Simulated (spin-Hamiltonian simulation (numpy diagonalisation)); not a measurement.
# Angular dependence of the EPR lines of Cr⁵⁺

Each point is a computed resonance of Cr⁵⁺ at 9.5 GHz for one direction of the field in the zy plane. Spin S = 1/2; g⊥ = 1.9573 and g∥ = 1.9626. Nuclei are left out.

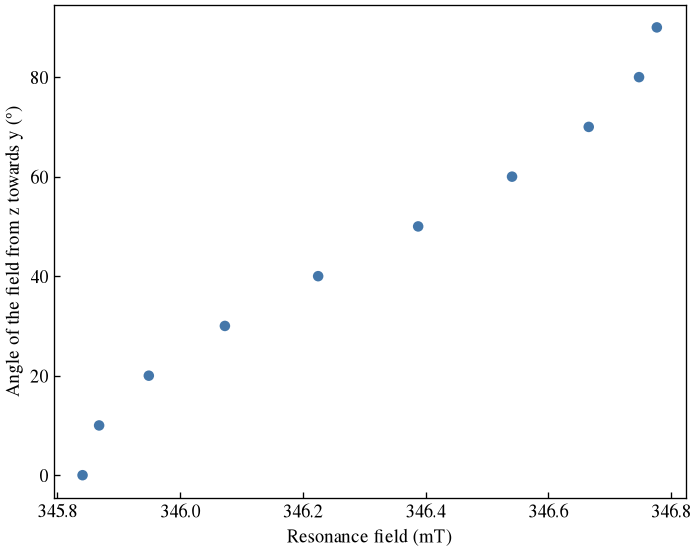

A spin 1/2 has one line at each angle. It sits at 345.8 mT with the field along z and at 346.8 mT along y, which gives g = 1.963 and 1.957 by hν = g μ_B B. In between g follows g² = gz² cos²θ + gy² sin²θ.
